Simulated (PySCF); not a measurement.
## Electronic structure of C4H8O2Si in real space

Input

```
{"job": {"xc": "wB97X-D", "basis": "pcSseg-1", "solvent": "chloroform", "kind": "nmr", "pop": true}, "charge": 0, "multiplicity": 1}
C      2.518455     0.671592    -0.033318
C      1.990735    -0.514653     0.293595
Si     0.220980    -0.638516     0.827841
O     -0.750843    -1.413605    -0.301733
C     -1.882031    -0.609215    -0.568939
C     -1.476343     0.848976    -0.314794
O     -0.552455     0.850794     0.757578
H      1.916118     1.586899     0.000128
H      3.564249     0.782914    -0.341252
H      2.628035    -1.407974     0.262084
H      0.094160    -1.239843     2.183138
H     -2.208116    -0.763066    -1.609572
H     -2.718051    -0.899444     0.095463
H     -1.003142     1.279975    -1.216960
H     -2.346165     1.473155    -0.055169
```

Run with:

```sh
OMP_NUM_THREADS=1 python ens_run.py task.json out
```

Geometry: PBE0-D3(BJ)/def2-SVP.

Theory: PySCF 2.14.0, wB97X-D/pcSseg-1, SCF density, in a chloroform solvent model, non-relativistic.

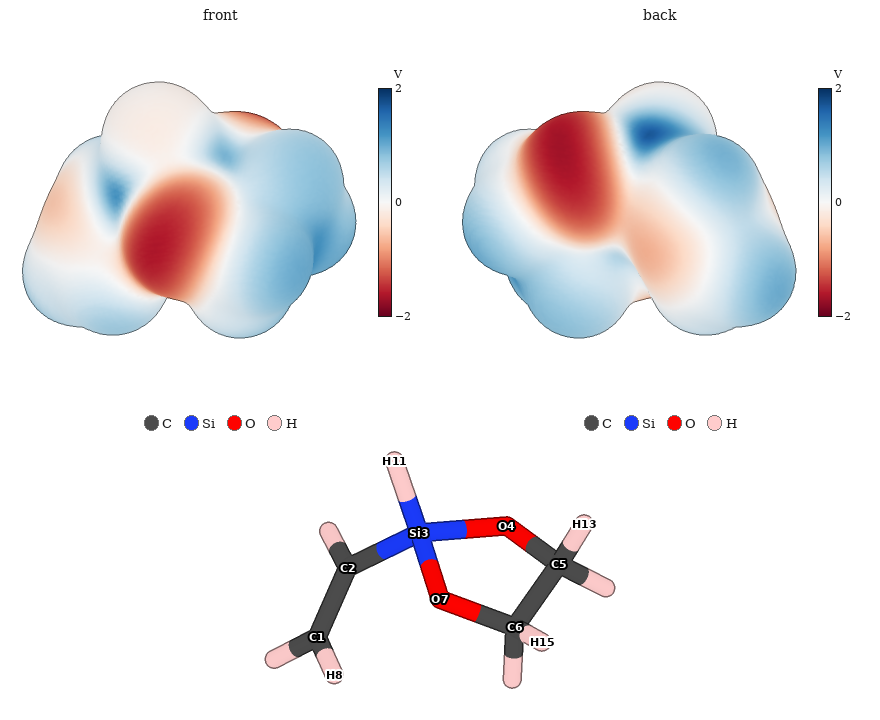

Figure 1. The molecular electrostatic potential painted on the density surface at 0.002 e/bohr³, seen from the front and from behind; red is negative and blue positive. The bare structure is drawn below in the same view.

### Which sites attract a positive test charge, and which a negative one?

A positive charge is drawn to the negative regions and a negative charge to the positive ones. The most negative region (about −1.7 V) lies over O4, the most positive (about +1.4 V) over Si3. O4 is a likely acceptor of a hydrogen bond.

### How polar is the molecule by this calculation?

Its dipole moment is 1.25 D.

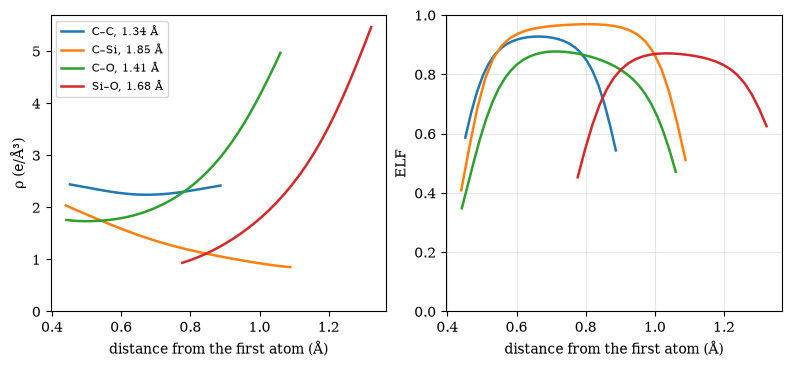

Figure 2. Total electron density and ELF along straight lines between neighbouring atoms. The curves leave out the atomic cores.

### Compare the contacts.

C–C (1.34 Å): ρ at the midpoint is about 2.2 e/Å³; the ELF peaks at about 0.95 between the atoms: a short, multiple covalent bond.
C–Si (1.85 Å): ρ at the midpoint is about 1 e/Å³; the ELF peaks at about 0.95 between the atoms; a covalent bond.
C–O (1.41 Å): the density is about 2 e/Å³ at the midpoint, with its minimum of 1.7 e/Å³ about 0.5 Å from C; the ELF peaks at about 0.90 between the atoms (a polar covalent bond).
Si–O (1.68 Å): the density is about 1.1 e/Å³ at the midpoint; the ELF peaks at about 0.85 between the atoms; a polar covalent bond.

Timing: the wB97X-D/pcSseg-1 NMR shielding run behind this (15 atoms in its input) took 46 s on one thread of Intel Xeon at 2.7 GHz, with a peak memory of 1.1 GiB. The host was shared, so the time is rough.
